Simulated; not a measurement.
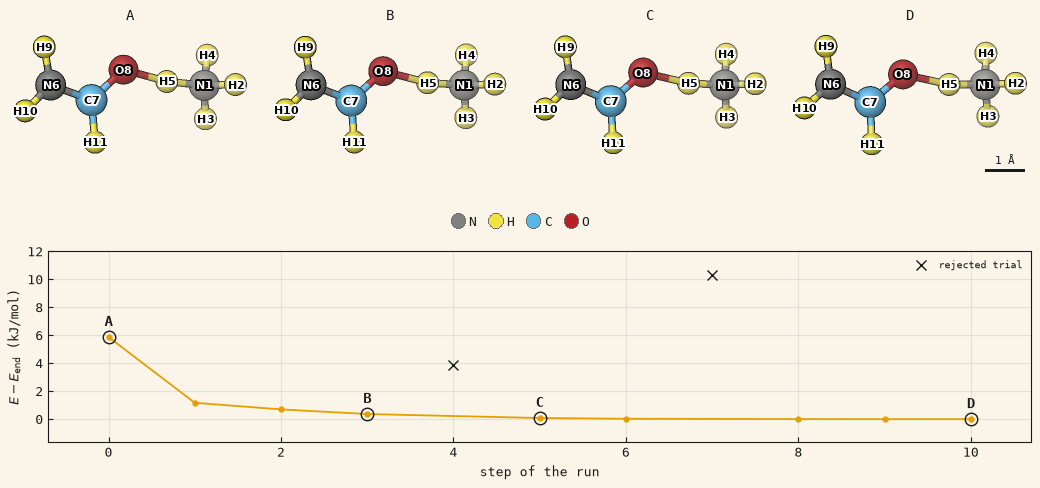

Frames of a relaxation of CH$_{7}$N$_{2}$O (charge +1), marked on the history of the run. The picture is a ball-and-stick view, seen at a tilt.

Computed with RKS PBE0-D4/def2-TZVP.

The input:
```yaml
crystal:
  periodic: [false, false, false]
  atoms:
    - {symbol: N, position_ang: [0.161162, 0.044797, -2.228350]}
    - {symbol: H, position_ang: [0.029098, 1.002703, -2.591144]}
    - {symbol: H, position_ang: [1.126680, -0.253618, -2.438469]}
    - {symbol: H, position_ang: [-0.487432, -0.581572, -2.732774]}
    - {symbol: H, position_ang: [-0.073749, 0.004359, -1.090952]}
    - {symbol: N, position_ang: [-0.394004, -0.073600, 2.473556]}
    - {symbol: C, position_ang: [0.141903, 0.000681, 1.257373]}
    - {symbol: O, position_ang: [-0.535087, -0.063121, 0.207059]}
    - {symbol: H, position_ang: [-1.407084, -0.187906, 2.582964]}
    - {symbol: H, position_ang: [0.185967, -0.017604, 3.313145]}
    - {symbol: H, position_ang: [1.252446, 0.124881, 1.247691]}
basis:
  gaussian: {orbitals: def2-TZVP}
total_charge: 1
hamiltonian: {xc: pbe0, dispersion: d4}
relax: {f_tol: 0.005, max_steps: 200}
```

Launched with:
```bash
dft run in.yaml --threads 4 --pin off --events-out ev --progress --plain --max-ram 9574MiB
```

Question: Describe the path.

Answer: Over 8 accepted moves (10 points after the start) the energy falls by 5.88 kJ/mol. The largest force component goes from 0.88 to 0.004 eV/Å. The line search rejected the trial steps at points 4, 7 of the run, counted from 0. The largest move after the best rigid fit is that of O8, 0.12 Å. By element the largest moves are O 0.12 Å, H 0.12 Å, C 0.07 Å, N 0.03 Å. Near-neighbour distances that change, for instance: H5–O8 1.379 → 1.446 Å, N1–H5 1.162 → 1.109 Å, C7–H11 1.118 → 1.098 Å, C7–O8 1.251 → 1.235 Å. From step 0 to 3: H and O atoms move most (0.04 Å), energy −5.51 kJ/mol. From step 3 to 5: H11 moves most (0.04 Å), energy −0.28 kJ/mol. From step 5 to 10: H11 moves most (0.06 Å), energy −0.08 kJ/mol.

| step | E − E(0), kJ/mol | largest force component, eV/Å | note |
| --- | --- | --- | --- |
| 0 | 0.00 | 0.8771 |  |
| 1 | -4.70 | 0.2732 |  |
| 2 | -5.18 | 0.1902 |  |
| 3 | -5.51 | 0.1511 |  |
| 4 | -1.99 | 1.2161 | rejected |
| 5 | -5.79 | 0.0314 |  |
| 6 | -5.85 | 0.0410 |  |
| 7 | 4.47 | 1.8120 | rejected |
| 8 | -5.87 | 0.0174 |  |
| 9 | -5.88 | 0.0050 |  |
| 10 | -5.88 | 0.0040 |  |

Run time: the PBE0-D4/def2-TZVP relaxation behind this (11 atoms in its input) took 21 s on 4 threads of Arm Neoverse V1. The host was shared, and the program was a development build.
